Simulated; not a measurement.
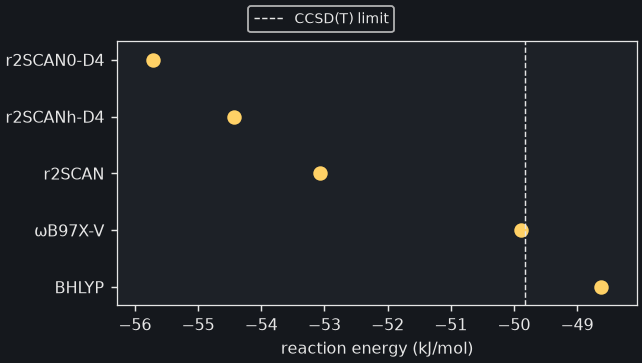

Electronic reaction energy of CH₅GaS (S[CH2][GaH2]) + P₂H₄ (PP) → GaP₂H₅ (P[PH][GaH2]) + CH₄S (CS) (SMILES in brackets) at several levels (functionals in def2-TZVPP unless a basis is named), isolated molecules at PBE0-D4 triple-zeta geometries, minima by their frequencies, no zero-point or thermal terms. The line is frozen-core CCSD(T) at the basis limit (MP2 extrapolated from triple and quadruple zeta, plus CCSD(T) less MP2 in a smaller set). No dispersion term is added to r2SCAN and BHLYP.

What do zero-point energy and temperature add?

Answer. Zero-point change 7.1 kJ/mol; at 298.15 K and 1 bar the CCSD(T) limit plus thermal terms gives an enthalpy of reaction of −42.2 and a free energy of −42.6 kJ/mol (harmonic PBE0-D4 modes, ideal gas).

Give the values.

Answer.
```
        level  kJ/mol  less CCSD(T) limit
   r2SCAN0-D4   −55.7                −5.9
   r2SCANh-D4   −54.4                −4.6
       r2SCAN   −53.1                −3.2
      ωB97X-V   −49.9                −0.1
        BHLYP   −48.6                 1.2
CCSD(T) limit   −49.8                 0.0
```

Note: no scalar relativity up to krypton; outer-core shells are correlated without core-valence functions, which makes the correlated values less sure.
